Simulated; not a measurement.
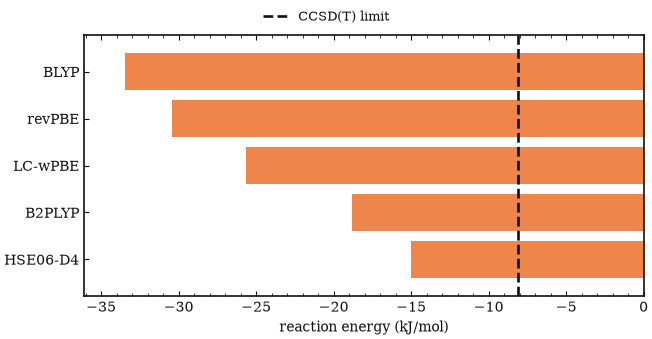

Electronic reaction energy of SnSiH₃OCl ([SiH3][O][Sn][Cl]) [singlet] + HF (F) → SnClF ([F][Sn][Cl]) [singlet] + SiH₄O (O[SiH3]) (SMILES in brackets) at several levels (functionals in def2-TZVPP unless a basis is named), isolated molecules at PBE0-D4 triple-zeta geometries, minima by their frequencies, no zero-point or thermal terms. The line is frozen-core CCSD(T) at the basis limit (MP2 extrapolated from triple and quadruple zeta, plus CCSD(T) less MP2 in a smaller set). B2PLYP holds a correlation term that converges slowly with the basis, so part of the distance to the limit is basis error. No dispersion term is added to BLYP, revPBE, LC-wPBE and B2PLYP. Core potentials past Kr.

Q: What range do the values span, the line included?

A: From −33.4 kJ/mol (BLYP) to −8.1 kJ/mol (CCSD(T) limit).

Q: Give the values.

A:
```tsv
level	kJ/mol	less CCSD(T) limit
BLYP	−33.4	−25.3
revPBE	−30.4	−22.3
LC-wPBE	−25.7	−17.6
B2PLYP	−18.8	−10.7
HSE06-D4	−15.0	−6.9
CCSD(T) limit	−8.1	0.0
```

Note: outer-core shells are correlated without core-valence functions, which makes the correlated values less sure; spin-orbit coupling is left out, and with Sn it can shift these values; one conformer of each flexible molecule.
